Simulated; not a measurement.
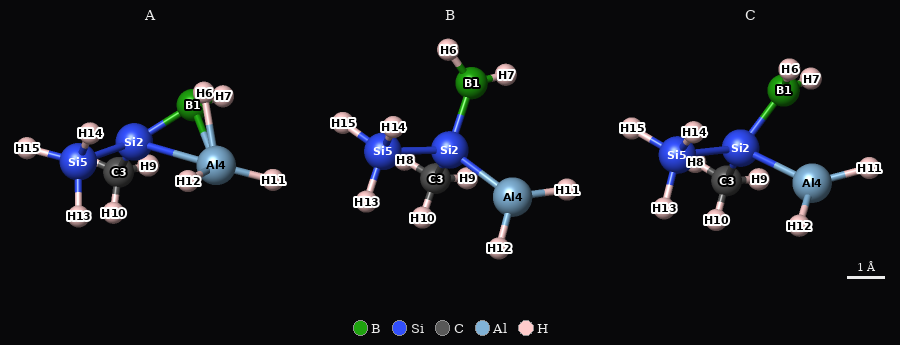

3 geometries from one relaxation of CH10AlBSi2 (coarse preliminary run), in shuffled order. The picture is a ball-and-stick view, seen from a free direction.

The start comes from a force field.

Theory: RKS PBE-D4/def2-SVP. (force threshold 0.03 eV/Å; at most 200 steps)

> Put them in the order of the run, from the start to the converged end.

B, C, A. They are steps 0, 10, 23, at +29.5 kcal/mol, +10.1 kcal/mol relative to the last. The energy falls by 29.5 kcal/mol in 23 geometry steps. Largest force component: 2.3 eV/Å at the start, 0.021 eV/Å at the end. The largest move after the best rigid fit is that of H6, 2.05 Å. Largest moves by element: H 2.05 Å, Al 0.87 Å, B 0.84 Å, C 0.68 Å, Si 0.65 Å. Near-neighbour distances that change, for instance: Al4–H6 4.424 → 1.997 Å, B1–Al4 3.549 → 2.171 Å, Si2–Al4 2.360 → 2.769 Å, Si2–Si5 2.224 → 2.351 Å. Among the angles between lasting bonds that change: B1–Si2–Al4 111.2° → 51.4°, Si2–Al4–H11 115.7° → 138.7°, Si2–Al4–H12 118.4° → 98.4°. Among other motions, groups turn about Si2–Al4 by about 40°. Cost: 37 s on 4 threads of Arm Neoverse V2, with other jobs on the host.
